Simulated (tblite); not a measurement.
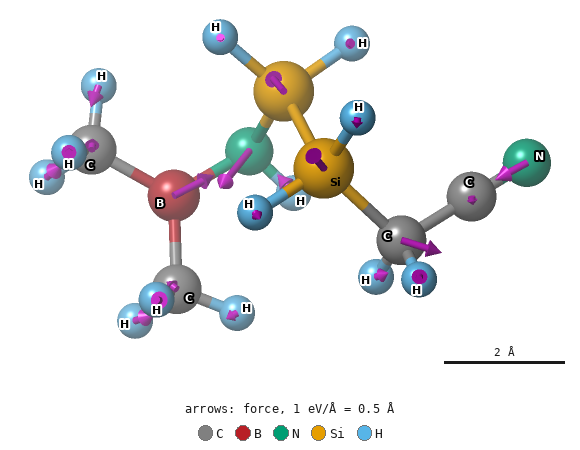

Starting geometry of C$_{4}$H$_{13}$BN$_{2}$Si$_{2}$ with the computed forces as purple arrows. The picture is a ball-and-stick view, seen at a tilt.

Theory: tblite, GFN2-xTB geometry optimisation, gas phase. 

### What follows when this structure is relaxed?

It isn't relaxed: the largest force vector, on an N atom, is 2.68 eV/Å. The final displacements have little in common with the starting forces (cosine between the two patterns 0.15). The atom that moves furthest after the best rigid fit is an H atom (2.80 Å). Largest moves by element: H 2.80 Å, N 2.28 Å, C 1.55 Å, Si 0.90 Å, B 0.47 Å. Some distances before and after: B–N 1.534 → 1.403 Å, Si–Si 2.232 → 2.320 Å, C–Si 1.870 → 1.934 Å, N–Si 1.804 → 1.746 Å. Among the angles between lasting bonds that change: B–N–Si 108.2° → 131.1°, Si–Si–H 109.1° → 117.5°, Si–N–H 105.8° → 113.8°. Among other motions, groups turn about B–C by about 100°, Si–Si by about 40°. The energy falls by 1.123 eV in 289 geometry steps.

The GFN2-xTB geometry optimisation behind this (22 atoms in its input) took 2.5 s of wall time on one thread of Arm Neoverse V2, with a peak memory of 0.19 GiB. The host was shared with other jobs, which can slow a run.
